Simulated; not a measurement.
**Single-point calculation, with input and output: SiCl2O**

SiCl2O, computed with RPA (PBE)/def2-SVP, RKS.

The geometry was optimised with B3LYP/def2-SVP.

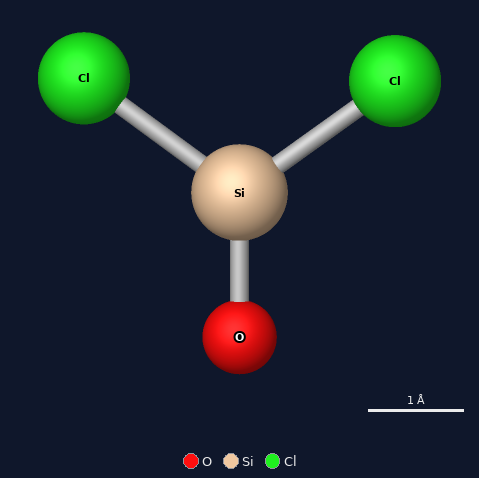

**Figure 1.** The structure (ball-and-stick view, seen on its broad side). Bond lengths as drawn: Cl–Si 2.04 Å and O–Si 1.53 Å.

Results in brief

```csv
quantity,value
outcome,converged
total energy,−1283.228358 hartree
SCF energy,−1284.172482 hartree
correlation energy,−0.838364 hartree
basis functions,68
SCF solution under orbital rotations,stable
hardware,"1 thread of Arm Neoverse V2, 24 GiB of memory available, shared host"
wall time,1.6 s
peak memory,0.12 GiB
```

The input
```yaml
crystal:
  periodic: [false, false, false]
  atoms:
    - {symbol: O, position_ang: [1.170615, -1.189784, 0.612470]}
    - {symbol: Si, position_ang: [0.362101, -0.201067, -0.221124]}
    - {symbol: Cl, position_ang: [-1.230027, -0.662231, -1.402605]}
    - {symbol: Cl, position_ang: [0.691611, 1.804082, -0.341340]}
basis:
  gaussian: {orbitals: def2-SVP}
hamiltonian: {xc: pbe}
correlation: {method: rpa, frozen_orbitals: {Cl: 5, O: 1, Si: 5}}
```

Launch command:
```bash
dft run job.yaml --threads 1 --pin off --max-ram 3480MiB --events-out events.jsonl --progress --plain --runs-dir runs
```

The program's output
```
Functional definition: PBE
  name "PBE"
  parameter kappa = 0.804
  parameter beta = 0.06672455060314922
  exchange = pbe_x(kappa = kappa, mu = beta*pi^2/3)
  correlation = pbe_c(beta = beta)
611 factors; integrals over basis functions are off by at most 1.1e-3 eV
mean field evaluation 1: about -34934.9343 eV, gradient 6.7e1 eV
mean field evaluation 2: about -34934.9337 eV, gradient 6.7e1 eV
mean field evaluation 4: about -34942.6670 eV, gradient 2.1e1 eV
mean field evaluation 8: about -34944.1143 eV, gradient 5.5e-1 eV
mean field evaluation 16: about -34944.1134 eV, gradient 5.2e-4 eV
mean field -34944.11338444 eV, -1284.1724809074 hartree, gradient 3.8e-6 eV, S^2 0.000000; 0 other end points of the search recorded, 0 dependent functions left out
16 core orbitals not correlated: weight in the atoms' cores, before any rotation towards them, 1.000 or more for the frozen orbitals, at most 0.000 for the correlated occupied ones
reference -34895.60945399 eV, -1282.3899943405 hartree; 12, 12 occupied and 40, 40 virtual orbitals, 611 factors
Total energy: -34918.42249618 eV, -1283.2283581776 hartree
```
